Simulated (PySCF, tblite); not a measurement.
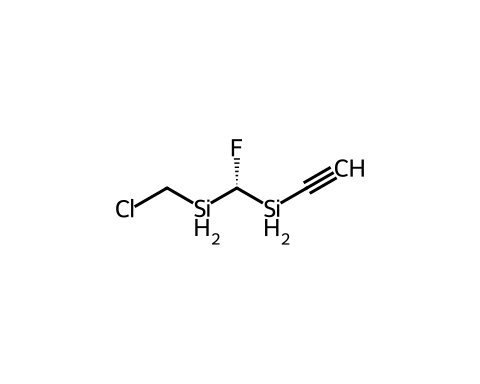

A structural formula.

> Give its SMILES.

C#C[SiH2][C@@H](F)[SiH2]CCl

> Give the formula, hydrogens included.

C4H8ClFSi2.

> An optimisation with GFN2-xTB gave a structure of which point group?

C1.

More results for the same structure follow; atom numbers are the same in all pictures, views and colours differ. Computed geometry: GFN2-xTB optimisation. A GFN2-xTB frequency run at this geometry shows a minimum.

## Charges

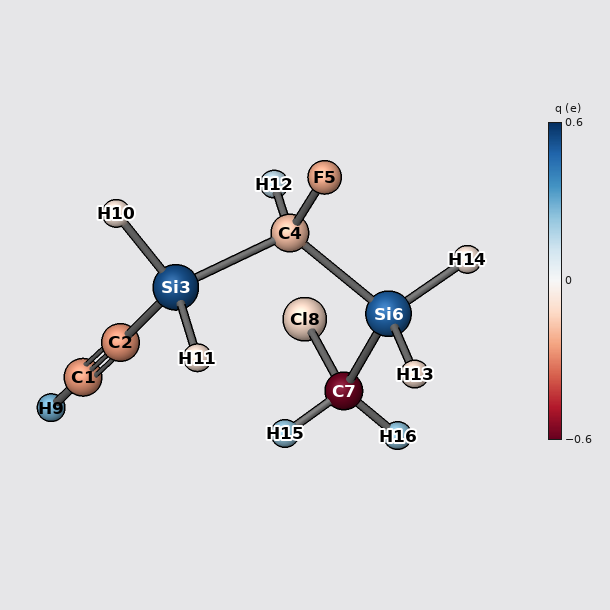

Atoms are coloured by their ESP-fitted charges. A GFN2-xTB frequency run at this geometry shows a minimum. Properties computed with PBE0/pcSseg-1, gas phase (PySCF 2.14.0).

> Which atom carries the highest charge (most positive or least negative)?

Si3 (0.53 e).

> And the lowest?

C7 (−0.58 e).

Give the ESP-fitted charges atom by atom.

| atom | value (e) |
| --- | --- |
| C1 | −0.25 |
| C2 | −0.26 |
| Si3 | 0.53 |
| C4 | −0.18 |
| F5 | −0.22 |
| Si6 | 0.49 |
| C7 | −0.58 |
| Cl8 | −0.11 |
| H9 | 0.28 |
| H10 | −0.07 |
| H11 | −0.09 |
| H12 | 0.15 |
| H13 | −0.09 |
| H14 | −0.08 |
| H15 | 0.24 |
| H16 | 0.25 |

## Dipole moment

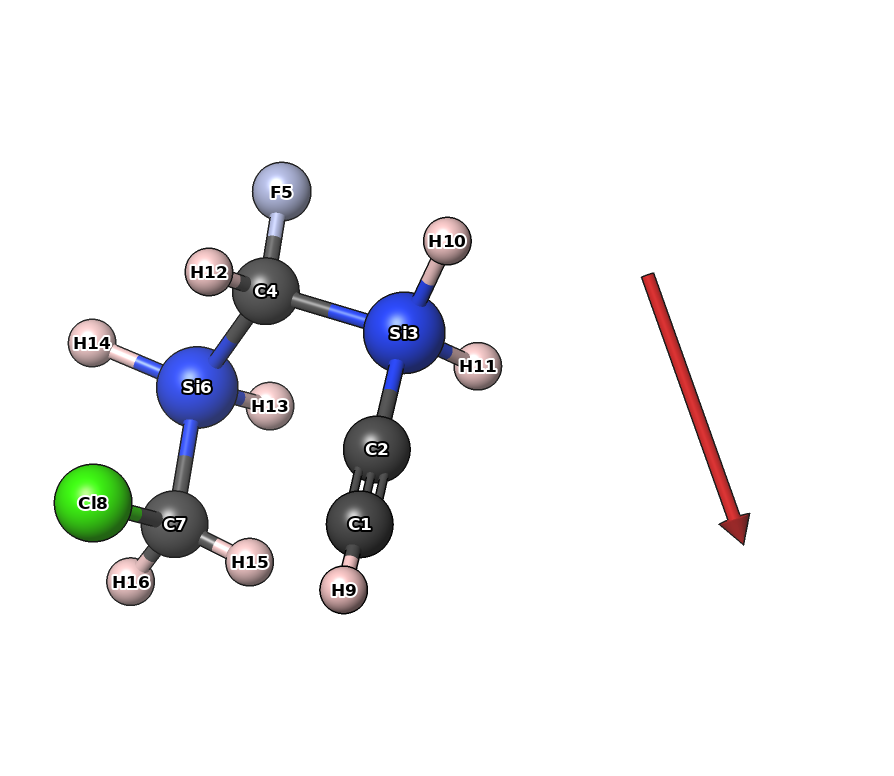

The arrow beside the molecule shows the direction of the dipole moment, from the negative to the positive end (its length means nothing). A GFN2-xTB frequency run at this geometry shows a minimum. Method: PBE0/pcSseg-1, gas phase (PySCF 2.14.0).

> How large is the dipole moment?

2.00 D; it points from the side of F5 to the side of H9 (the outermost atoms at the two ends).

## Quadrupole coupling

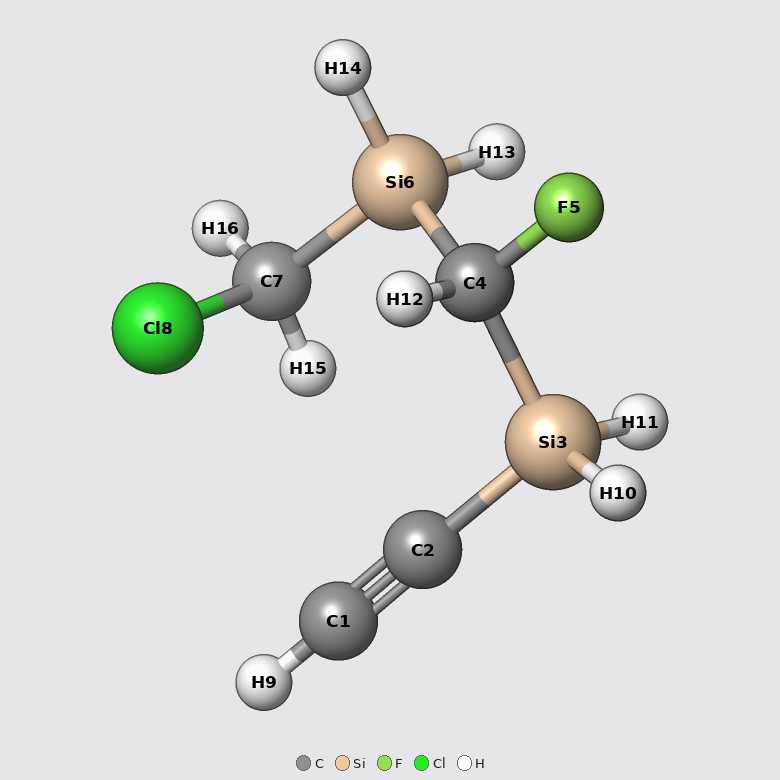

A GFN2-xTB frequency run at this geometry shows a minimum. Electric field gradients from the ground-state density, PBE0/pcSseg-1 (PySCF 2.14.0), non-relativistic apart from any core potentials.

Give the largest field-gradient component, the quadrupole coupling constant and the asymmetry for 35Cl at Cl8 (Q = −81.7 mb), 2H at H9 (Q = 2.86 mb), 2H at H10 (Q = 2.86 mb), 2H at H11 (Q = 2.86 mb), 2H at H12 (Q = 2.86 mb).

```tsv
atom	V_zz (a.u.)	e²qQ/h (MHz)	η
Cl8	4.045	−77.6	0.04
H9	0.385	0.259	0.00
H10	0.159	0.107	0.00
H11	0.158	0.106	0.00
H12	0.293	0.197	0.09
```

The geometry is semi-empirical. Around Si such bond lengths and angles can be off by a tenth of an ångström or more and by several degrees, and values that hang on the shape move with them.

Wall time with 16 atoms in the input: PBE0/pcSseg-1 NMR shielding in PySCF, 64 s, on one thread of Arm Neoverse N1. Time covers all that its run computed. The hosts were shared with other jobs.
